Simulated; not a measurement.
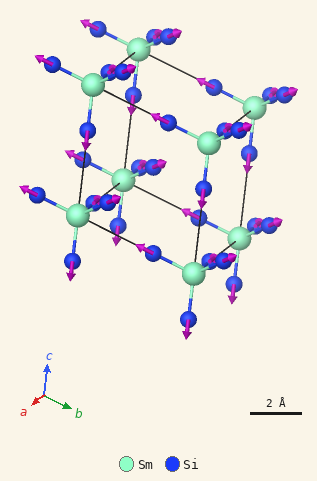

This is a relaxation of crystalline SmSi$_{4}$ (a generated structure, set up in I-43m) (coarse preliminary run). The starting structure is drawn; purple arrows show the displacements (the part carried along by the change of the cell is left out), at their true length.

A ball-and-stick model of the cell of the calculation, seen slightly off an axis.

The calculation used DFT PBE, scalar-relativistic, plane waves, PAW; 4f electrons in the core of a trivalent norm-conserving potential.

The input:
```yaml
crystal:
  lattice:
    - [-3.02863435, 3.02863435, 3.02863435]
    - [3.02863435, -3.02863435, 3.02863435]
    - [3.02863435, 3.02863435, -3.02863435]
  atoms:
    - { symbol: Sm, position: [0.0, 0.0, 0.0] }
    - { symbol: Si, position: [0.34959999, 0.34959999, 0.34959999] }
    - { symbol: Si, position: [0.65040001, 0.0, 0.0] }
    - { symbol: Si, position: [0.0, 0.0, 0.65040001] }
    - { symbol: Si, position: [0.0, 0.65040001, 0.0] }
basis:
  ecutwfc: 690
kpoints:
  mp_grid: { grid: [4, 4, 4] }
hamiltonian:
  xc: pbe
  pseudopotentials:
    kind: paw
    paw: { Sm: "pseudopotentials/pbe/nc/lanthanide_3plus/Sm.nc.paw" }
scf:
  occupations: { method: gaussian, width: 0.1 }
  lower_state_search: "off"
output:
  forces: true
  stress: true
  eigenvalues: true
relax:
  adjacent_minimum: "off"
  f_tol: 0.04
  max_steps: 70
  cell: { stress_tol: 0.4 }
```

Launched with:
```bash
dft run input.yaml --threads 1 --pin off --max-ram 2560MiB --backend cpu --events-out ev --progress --plain --runs-dir out
```

> What did the optimiser do to the structure, and how much energy did it gain?

After 6 accepted moves (7 points after the start) the energy has fallen by 24.967 eV per cell of the calculation. The largest force component goes from 11 to 0.0003 eV/Å. Pressure: 66.13 GPa at the start and 0.05 GPa at the end. At 1 point the geometry stayed and the basis and grid were re-selected for the new cell (energy shift of 1.0 meV per cell of the calculation at most each time). The largest moves relative to the cell, 0.83 Å, are those of Si2, Si3, Si4 and Si5. Si5 goes along −b. Sm stays in place. The drawn cell changes as follows: a = b = c 5.246 → 5.496 Å (+4.8 %); the volume changes by +15.0 %. Among the contacts that change: Si2–Si3 2.995 → 4.488 Å, Sm1–Si2 1.834 → 2.748 Å, Sm1–Si2 (another image) 3.412 → 2.748 Å. New near contacts form, among them: Sm1–Si2 (3.41 → 2.75 Å), Sm1–Si3 (3.41 → 2.75 Å), Sm1–Si4 (3.41 → 2.75 Å), Sm1–Si5 (3.41 → 2.75 Å). The space group (tolerance 0.01 Å) goes from I-43m (No. 217) to Im-3m (No. 229). Cost: 11 s on 1 thread of AMD EPYC 9R45 96-Core Processor (Zen 5) (shared host), peak memory 0.41 GiB.
